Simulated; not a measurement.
**C$_{2}$H$_{7}$O$_{2}$Ta: density, localisation and related maps**

The calculation's input:

```
crystal:
  periodic: [false, false, false]
  atoms:
    - {symbol: C, position_ang: [-1.632098, -0.048797, -0.911513]}
    - {symbol: C, position_ang: [0.877964, -0.924320, 1.387456]}
    - {symbol: O, position_ang: [1.367438, -0.390551, -1.630379]}
    - {symbol: O, position_ang: [0.802064, 2.112818, -0.059394]}
    - {symbol: Ta, position_ang: [0.427038, 0.270779, -0.351538]}
    - {symbol: H, position_ang: [-2.325196, 0.373637, -0.162182]}
    - {symbol: H, position_ang: [-1.825940, -1.133928, -0.991479]}
    - {symbol: H, position_ang: [-1.875715, 0.394988, -1.891504]}
    - {symbol: H, position_ang: [0.342266, -0.556651, 2.280875]}
    - {symbol: H, position_ang: [1.956448, -0.941825, 1.618217]}
    - {symbol: H, position_ang: [0.570279, -1.969754, 1.203420]}
    - {symbol: H, position_ang: [1.392452, 2.758404, -0.458079]}
basis:
  gaussian:
    orbitals: def2-TZVPD
total_charge: 0
hamiltonian:
  xc: {name: PBE0}
output:
  forces: true
  orbitals: {seedname: orbitals}
```

Run with:

```sh
dft run input.yaml --threads 2 --pin off --max-ram 5220MiB --events-out events.jsonl --progress --plain --runs-dir runs
```

Geometry: PBE0-D4/def2-SVP; core potentials replace the inner electrons of Ta.

Computed with isolated molecule in a Gaussian basis; Kohn-Sham density functional theory, functional PBE0.

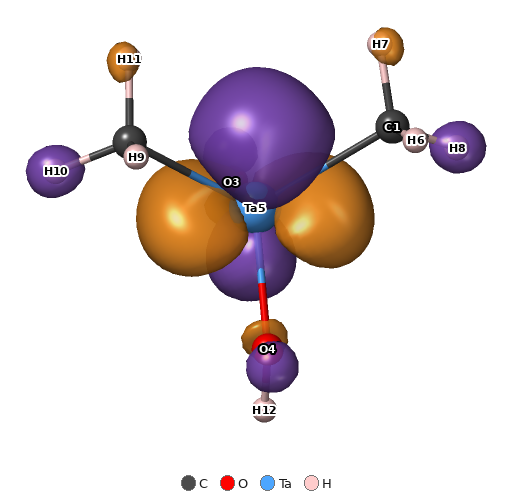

Figure 1. The LUMO at ±0.15 Å⁻³ᐟ² (orange and purple are the two phases), seen at a tilt.

### Describe this orbital and give its energy.

It lies mainly on Ta5 (about 65 %), C1 (about 5 %) and C2 (about 5 %). Its energy is −1.25 eV.

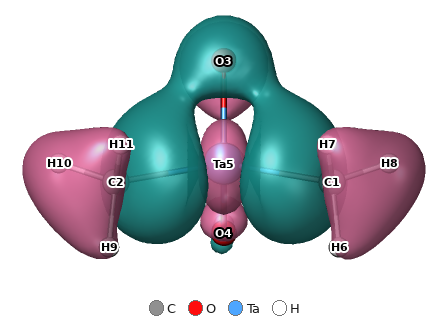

Figure 2. The HOMO−1 at ±0.1 Å⁻³ᐟ² (teal and pink are the two phases), seen from one side.

### Where does this orbital lie, and at what energy?

Its weight (Hirshfeld) is mainly on Ta5 (about 25 %), C1 (about 20 %), C2 (about 20 %) and O3 (about 15 %). Its energy is −8.67 eV.

The run behind this (12 atoms in its input) needed 13 s of wall time on 2 threads of Arm Neoverse V1. The host was shared with other jobs. The program was a development build.
